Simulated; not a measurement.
C₂H₆Cl₂Zr (SMILES [CH3][Zr]([CH3])([Cl])[Cl])

Input

```
crystal:
  periodic: [false, false, false]
  atoms:
    - {symbol: C, position_ang: [-0.942820, 1.129072, 0.994126]}
    - {symbol: C, position_ang: [1.262653, -0.314404, -1.207779]}
    - {symbol: Cl, position_ang: [-2.119011, -1.750251, -0.974508]}
    - {symbol: Cl, position_ang: [0.624326, -2.055556, 1.972198]}
    - {symbol: Zr, position_ang: [-0.320327, -0.815755, 0.213959]}
    - {symbol: H, position_ang: [-0.090183, 1.636457, 1.481678]}
    - {symbol: H, position_ang: [-1.756388, 1.041672, 1.735961]}
    - {symbol: H, position_ang: [-1.300584, 1.774179, 0.170666]}
    - {symbol: H, position_ang: [0.868404, 0.343903, -2.003697]}
    - {symbol: H, position_ang: [2.081579, 0.221598, -0.693502]}
    - {symbol: H, position_ang: [1.692349, -1.210916, -1.689103]}
basis:
  gaussian:
    orbitals: def2-TZVPD
hamiltonian:
  xc: pbe0
output: {forces: true, orbitals: {seedname: orbitals}}
```

Command:

```sh
dft run input.yaml --threads 2 --pin off --max-ram 5220MiB --events-out events.jsonl --progress --plain --runs-dir runs
```

Geometry: PBE0-D4/def2-SVP; core potentials replace the inner electrons of Zr.

All numbers below come from isolated molecule in a Gaussian basis; Kohn-Sham density functional theory, functional PBE0.

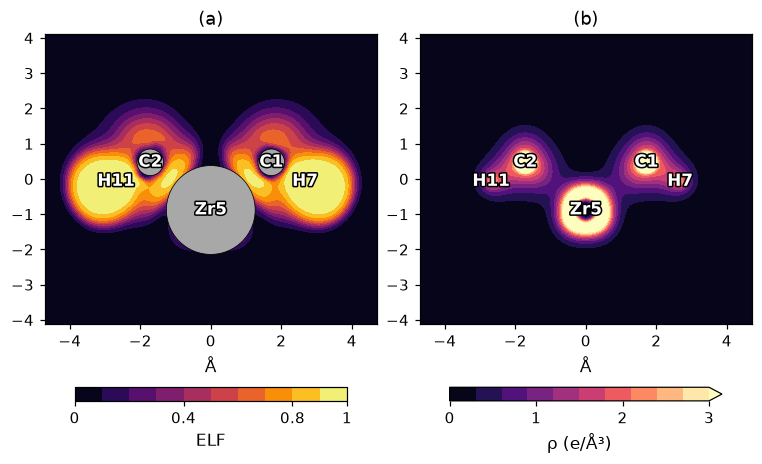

Figure 1. (a) ELF; (b) electron density on the plane of atoms C1, Zr5 and C2. Grey discs cover the atomic cores in the ELF map.

### What does the map show?

Atoms in the plane: C, Zr and H.
C–Zr (2.19 Å): ρ at the midpoint is about 0.76 e/Å³; the ELF peaks at about 0.95 in the valence shell of C, 0.7 Å from its nucleus, and is about 0.50 at the midpoint.
C–H (1.10 Å): ρ is about 1.9 e/Å³ halfway; the ELF climbs to about 1 towards the hydrogen, as it does in any bond to H (a covalent bond by its length).

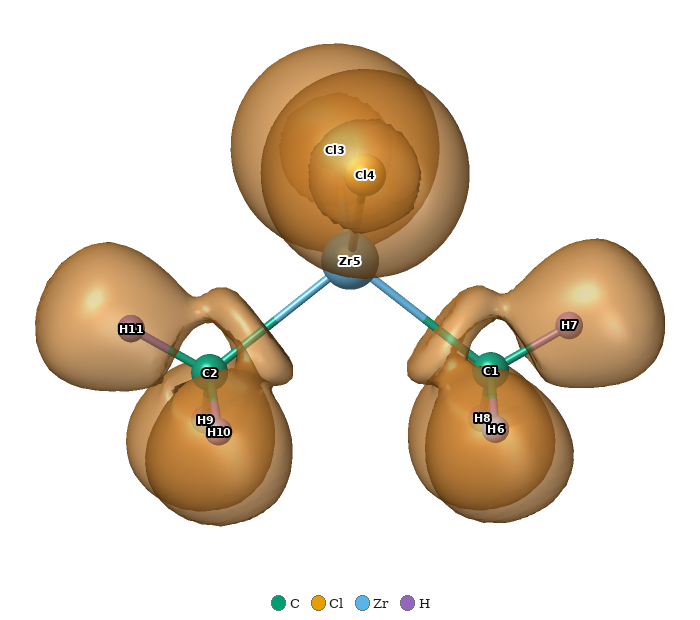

Figure 2. Isosurface of the ELF at 0.75 (orange), seen across its widest extent. Only the valence region is drawn (cores and ρ < 0.01 e/Å³ removed).

### What do the ELF domains correspond to?

At this value the surface marks out two regions wrapped around Cl (the valence shell of each) and two joined regions spread over several atoms (C, H), in which their bonds and any lone pairs are merged.


 Zr–Cl (2.35 Å): the ELF peaks at about 0.85 in the valence shell of Cl, 0.8 Å from its nucleus, and is about 0.35 at the midpoint.

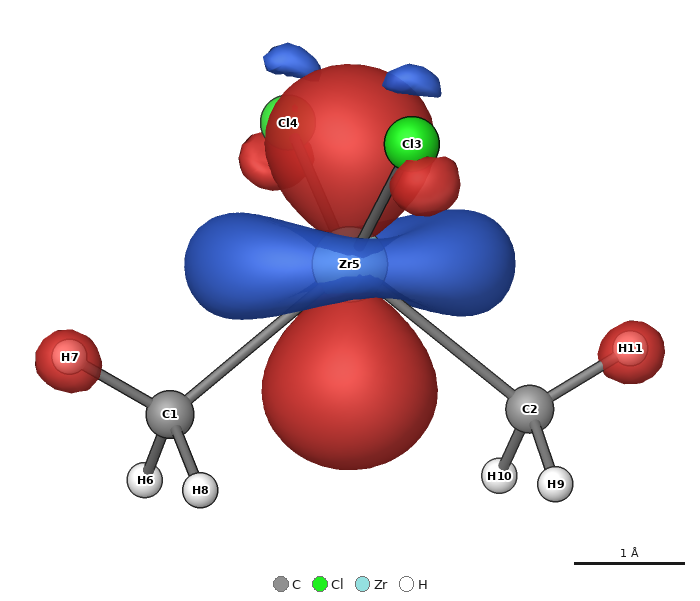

Figure 3. One frontier orbital at ±0.15 Å⁻³ᐟ² (red and blue are the two phases), seen at an oblique angle.

### Which orbital is it: HOMO or LUMO?

The LUMO, at −1.91 eV. It lies mainly on Zr5 (about 70 %), Cl4 (about 5 %) and Cl3 (about 5 %).

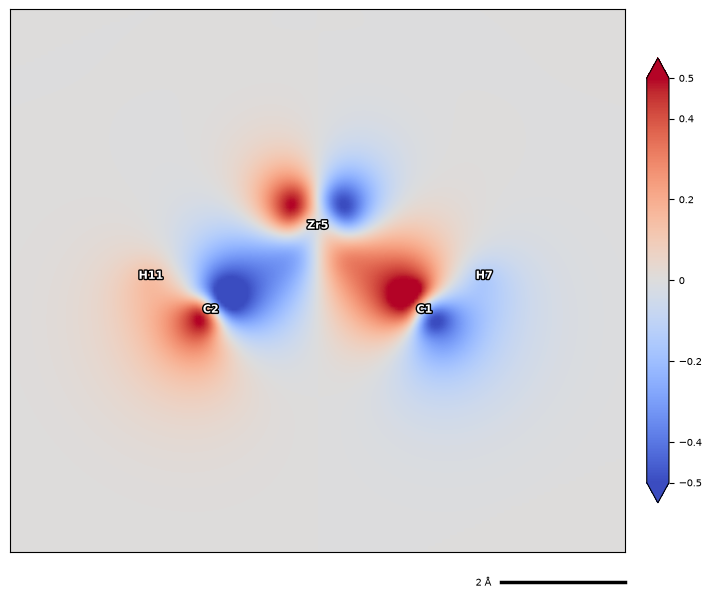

Figure 4. One frontier orbital on the plane of atoms Zr5, C2 and H11 (values in Å⁻³ᐟ²; the overall sign is arbitrary).

### Which orbital is it: HOMO or LUMO?

The HOMO, at −8.22 eV. Its weight (Hirshfeld) is mainly on Zr5 (about 30 %), C1 (about 25 %) and C2 (about 25 %).

Time and hardware: the run behind this (11 atoms in its input) took 8.1 s on 2 threads of Intel Xeon Gold 6455B (Sapphire Rapids). The host was shared, and the program was a development build.
